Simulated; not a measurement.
```sh
dft run in.yaml --threads 5 --pin off --events-out ev --progress --plain --max-ram 66560MiB --backend cpu
```

```yaml
crystal:
  periodic: [false, false, false]
  atoms:
    - {symbol: Si, position_ang: [-0.786979, -0.457859, -0.154163]}
    - {symbol: Si, position_ang: [-1.675472, -0.901916, 1.962688]}
    - {symbol: Si, position_ang: [-0.944612, -2.350519, -1.518214]}
    - {symbol: H, position_ang: [-1.527860, 0.673296, -0.780377]}
    - {symbol: H, position_ang: [0.642178, -0.057583, -0.019980]}
    - {symbol: H, position_ang: [-0.935823, -2.028625, 2.592657]}
    - {symbol: H, position_ang: [-3.107041, -1.287038, 1.837706]}
    - {symbol: H, position_ang: [-1.576943, 0.288726, 2.848922]}
    - {symbol: H, position_ang: [-0.366808, -2.093568, -2.864793]}
    - {symbol: H, position_ang: [-0.212027, -3.484475, -0.892837]}
    - {symbol: H, position_ang: [-2.371777, -2.739682, -1.677221]}
basis:
  gaussian: {orbitals: def2-TZVPP}
hamiltonian: {xc: lda}
```

What structure does this define?

The molecule is Si3H8. This geometry has C2v symmetry. Coordination: 3 Si tetrahedral.

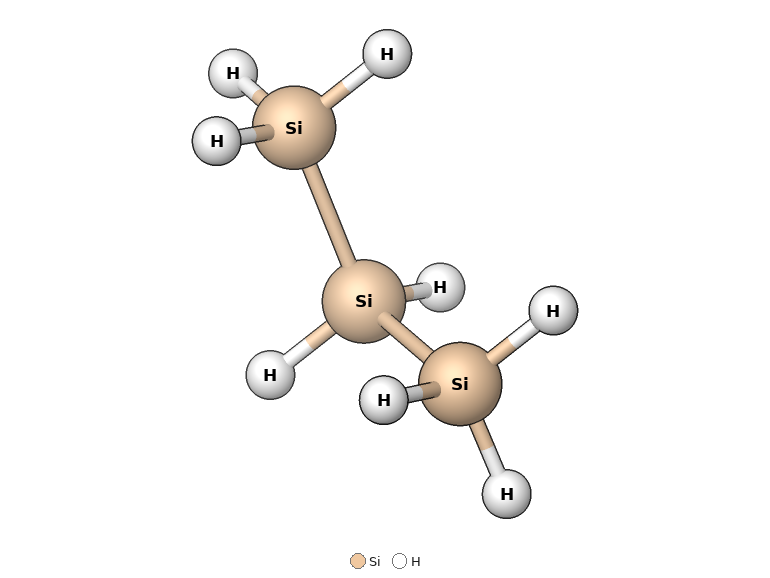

Cost: the run behind this (11 atoms in its input) took 1.9 s of wall time on 5 threads of AMD EPYC 7R13. The host was shared, and the program was a development build.
